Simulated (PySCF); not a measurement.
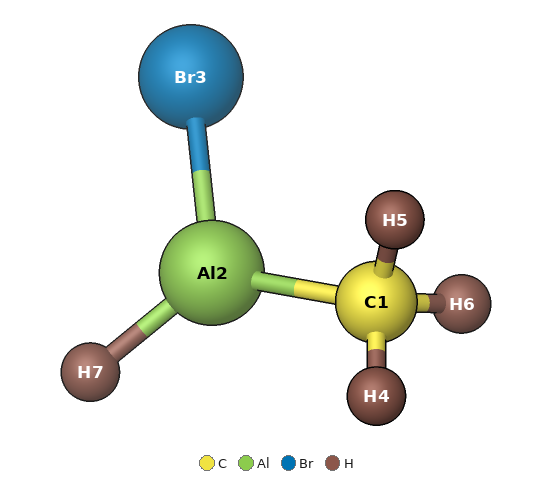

The computed structure is the end point of a PBE0-D3(BJ)/def2-SVP optimisation. No frequency run is at hand to confirm it as a minimum. Method: B3LYP/pcJ-1 (pcSseg-1 on Br) indirect spin-spin coupling, non-relativistic, gas phase (PySCF 2.14.0). Isotopes: 27Al, 13C, 1H.

Give the spin–spin coupling constants of these pairs, with the number of bonds between them: C1/Al2, C1/H6, C1/H4, C1/H5, Al2/H7, Al2/H4, Al2/H5, Al2/H6, H4/H6, H4/H5, H5/H6, H4/H7, H5/H7.

```
   pair  bonds apart  J (Hz)
C1, Al2            1   108.6
 C1, H6            1   127.4
 C1, H4            1   132.1
 C1, H5            1   128.6
Al2, H7            1   373.1
Al2, H4            2    −3.2
Al2, H5            2    −9.7
Al2, H6            2    −8.4
 H4, H6            2   −14.3
 H4, H5            2   −13.9
 H5, H6            2   −17.0
 H4, H7            3    −1.8
 H5, H7            3     1.3
```

The PySCF run behind this (7 atoms in its input) took 22 s of wall time on one thread (processor not recorded).
